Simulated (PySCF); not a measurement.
# C7H13AlO: what the fields show

```xyz
22

C    -1.7243   -0.3809    1.3320
C    -1.1554   -0.0647    0.1765
C    -1.9314    0.1751   -1.0858
C     0.3065    0.1157    0.0676
O     1.1315   -1.0800    0.0243
C     0.5154   -2.3428    0.0308
C     1.0739    1.2099   -0.0010
C     0.4726    2.5854    0.0399
Al    2.6870   -0.0207   -0.0614
H    -1.1441   -0.5236    2.2286
H    -2.7920   -0.4893    1.4276
H    -1.6141   -0.5171   -1.8661
H    -2.9980    0.0532   -0.9141
H    -1.7418    1.1828   -1.4514
H     1.3125   -3.0793   -0.0529
H    -0.1664   -2.4523   -0.8175
H    -0.0362   -2.5093    0.9599
H    -0.5677    2.5683    0.3678
H     0.5233    3.0368   -0.9510
H     1.0420    3.2203    0.7157
H     3.4531   -0.3114    1.2620
H     3.3433   -0.3570   -1.4325
```

Geometry: GFN2-xTB.

Theory: PBE0/pcSseg-1, SCF density, gas phase, non-relativistic (PySCF).

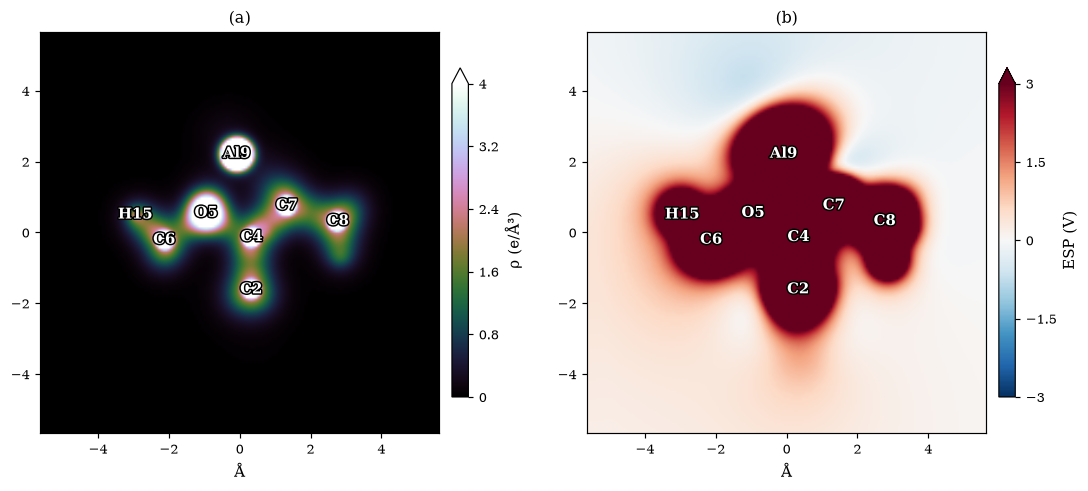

Figure 1. (a) electron density; (b) electrostatic potential on the plane of atoms C4, O5 and Al9.

Question: Describe what can be read from this map.

Answer:
- The plane passes through C, O, Al and H nuclei.
- C–C (1.34 Å): ρ at the midpoint is about 2.3 e/Å³.
- C–O (1.41 Å): ρ is about 2 e/Å³ halfway, with its minimum of 1.7 e/Å³ about 0.5 Å from C.
- Al–O (1.88 Å): ρ is about 0.5 e/Å³ halfway.
- C–Al (2.03 Å): ρ at the midpoint is about 0.59 e/Å³.
- C–H (1.09 Å): ρ at the midpoint is about 2.1 e/Å³.
- In this plane, outside the dense part of the molecule, the potential is most negative (−0.7 V) near H22, which lies off the plane.

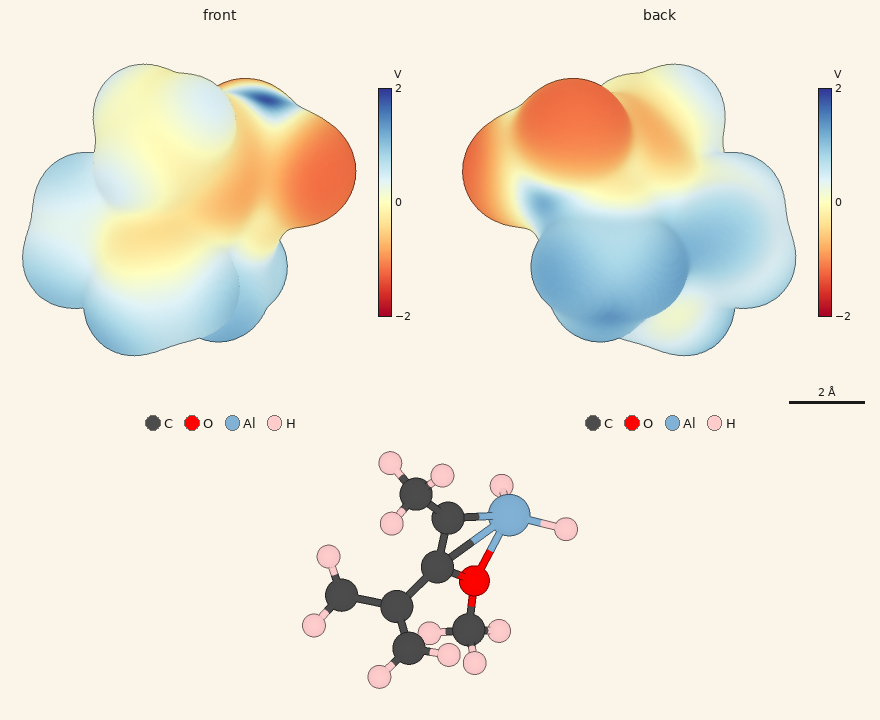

Figure 2. The electrostatic potential painted on the density surface at 0.002 e/bohr³, seen from the front and from behind; the colour scale runs from red (negative) to blue (positive). The bare structure is drawn below in the same view.

Question: Where is the surface potential most negative and most positive?

Answer: The most negative region (about −1.2 V, or −28 kcal/mol for a unit charge) lies over H21 and H22, the most positive (about +1.5 V, or +35 kcal/mol for a unit charge) over Al9.

Question: How polar is the molecule by this calculation?

Answer: Its dipole moment is 4.34 D.

The PBE0/pcSseg-1 NMR shielding run behind this (22 atoms in its input) took 2.8 min on one thread of Intel Xeon at 2.5 GHz, with a peak memory of 1.1 GiB. The host was shared with other jobs.
